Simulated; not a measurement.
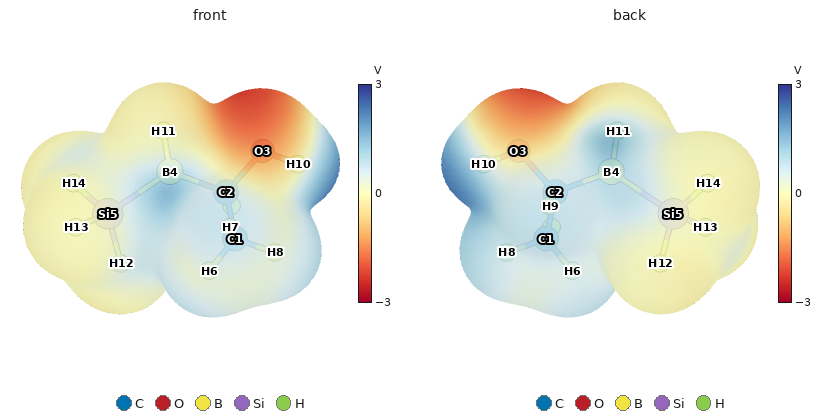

Figure 1: C₂H₉BOSi (SMILES CC(O)B[SiH3]). The molecular electrostatic potential painted on the density surface at 0.002 e/bohr³, seen from the front and from behind; the colour scale runs from red (negative) to blue (positive).

Theory: RKS r2SCAN/6-31G.

Input

```
crystal:
  periodic: [false, false, false]
  atoms:
    - { symbol: C, position_ang: [-1.3055, 0.2517, -0.956] }
    - { symbol: C, position_ang: [-0.5777, -0.7947, -0.2336] }
    - { symbol: O, position_ang: [-1.5129, -1.7137, 0.2966] }
    - { symbol: B, position_ang: [0.3946, -0.1524, 0.9338] }
    - { symbol: Si, position_ang: [1.8196, 1.002, 0.516] }
    - { symbol: H, position_ang: [-0.6606, 1.0308, -1.4565] }
    - { symbol: H, position_ang: [-1.9908, 0.8493, -0.2621] }
    - { symbol: H, position_ang: [-1.9439, -0.1481, -1.7652] }
    - { symbol: H, position_ang: [0.102, -1.2812, -0.9213] }
    - { symbol: H, position_ang: [-2.21434, -1.82755, -0.43202] }
    - { symbol: H, position_ang: [0.1135, -0.47, 2.0825] }
    - { symbol: H, position_ang: [2.78, 0.3144, -0.3316] }
    - { symbol: H, position_ang: [1.2765, 2.2472, -0.1545] }
    - { symbol: H, position_ang: [2.4702, 1.3953, 1.8007] }
basis:
  gaussian: { orbitals: "6-31G" }
hamiltonian:
  xc: r2scan
relax:
  f_tol: 0.015
  max_steps: 40
output:
  orbitals: {}
```

Launched as:

```sh
dft run input.yaml --threads 1 --pin off --max-ram 2048MiB --backend cpu --events-out ev --progress --plain --runs-dir out
```

The fields are those of the run's last geometry, not of the input's.

Q: Describe the electrostatic potential map.

A: The most negative region (about −2.2 V, or −51 kcal/mol for a unit charge) lies over O3, the most positive (about +2.3 V, or +53 kcal/mol for a unit charge) over H10. O3 is a likely acceptor of a hydrogen bond.

Run time: the r2SCAN/6-31G relaxation behind this (14 atoms in its input) took 2.4 min of wall time on one thread of Arm Neoverse V2, with a peak memory of 0.19 GiB. The host was shared, and the program was a development build.
